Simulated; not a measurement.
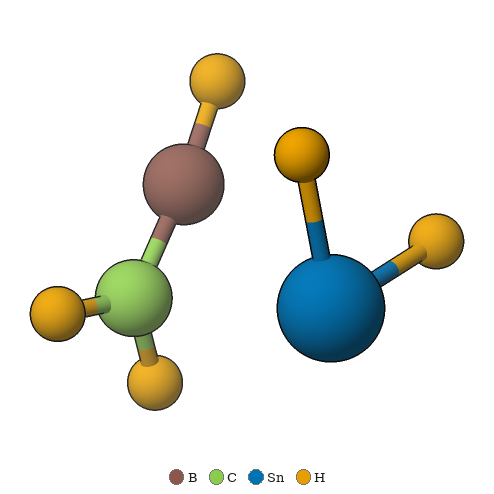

(Drawn from a calculation with the program.)

The picture shows a molecular structure as a ball-and-stick model.

Geometry: atoms displaced at random (about 0.03 Å) from a stationary point of GFN2-xTB.

Q: What is the molecular formula?

A: CH5BSn, 8 atoms: 1 carbon, 5 hydrogen, 1 boron and 1 tin. Judged by distances it falls into 2 fragments: CH3B, SnH2.

Q: How many bonds of each kind are drawn?

A: 2 Sn–H, 2 C–H, 1 C–B, 1 B–H. Sticks follow a distance rule.

Run time: the CCSD(T)/def2-TZVPP run behind this (8 atoms in its input) took 2.9 min of wall time on 4 threads (processor not recorded). The program was a development build.
